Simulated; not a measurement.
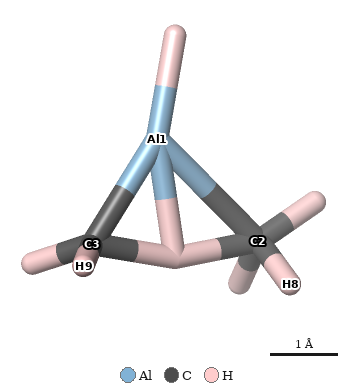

This is the input geometry for a constrained relaxation of C2H7Al. A stick model, seen at a tilt.

The reaction that was planned forms C2–H4 and breaks Al1–C2, C3–H4 (atoms numbered from 1 in input order).

Theory: RKS PBE0-D4/def2-SVP.

Input file:
```yaml
crystal:
  periodic: [false, false, false]
  atoms:
    - {symbol: Al, position_ang: [-1.226900, 0.252600, -0.396800]}
    - {symbol: C, position_ang: [0.833900, 0.966900, 0.298000]}
    - {symbol: C, position_ang: [-0.411300, -1.462200, -0.170300]}
    - {symbol: H, position_ang: [0.402200, -0.363900, 0.115600]}
    - {symbol: H, position_ang: [-2.373500, 1.267400, -0.752400]}
    - {symbol: H, position_ang: [1.693000, 0.766600, -0.353300]}
    - {symbol: H, position_ang: [0.780400, 2.067000, 0.309200]}
    - {symbol: H, position_ang: [1.131600, 0.722900, 1.324900]}
    - {symbol: H, position_ang: [-0.681800, -2.129100, 0.650000]}
    - {symbol: H, position_ang: [-0.147600, -2.088100, -1.025000]}
basis:
  gaussian: {orbitals: def2-SVP}
hamiltonian: {xc: pbe0, dispersion: d4}
relax: {f_tol: 0.08, max_steps: 120, escape_saddle: false, constraints: [{distance: [1, 3]}, {distance: [0, 1]}, {distance: [2, 3]}]}
```

Q: Where does the constrained relaxation end?

A: The largest move after the best rigid fit is that of H7, 0.14 Å. Largest moves by element: H 0.14 Å, C 0.04 Å, Al 0.02 Å. Near-neighbour distances that change, for instance: Al1–H4 1.816 → 1.891 Å, Al1–H5 1.572 → 1.594 Å, C3–H10 1.092 → 1.102 Å, C2–H6 1.097 → 1.105 Å. Bond angles that change, for instance: Al1–C2–H7 105.7° → 113.5°, Al1–C2–H6 117.9° → 112.7°, Al1–C2–H8 117.3° → 112.4°. The optimiser took 5 steps.

The structure at the end:

```xyz
10

Al   -1.2397    0.2719   -0.3969
C     0.8202    0.9907    0.2960
C    -0.3996   -1.4217   -0.1680
H     0.4602   -0.3640    0.1350
H    -2.4720    1.2011   -0.7941
H     1.6314    0.6883   -0.3908
H     0.9066    2.0973    0.3584
H     1.0692    0.6355    1.3124
H    -0.6591   -2.0653    0.6877
H    -0.1172   -2.0336   -1.0397
```

The end point in the same view:

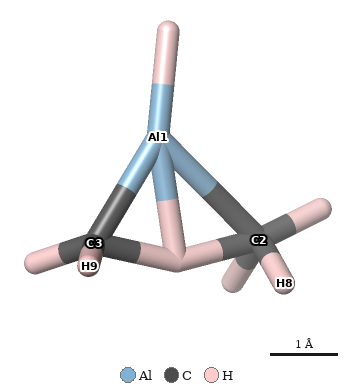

The PBE0-D4/def2-SVP run behind this (10 atoms in its input) needed 6.5 s of wall time on 2 threads (processor not recorded). The program was a development build.
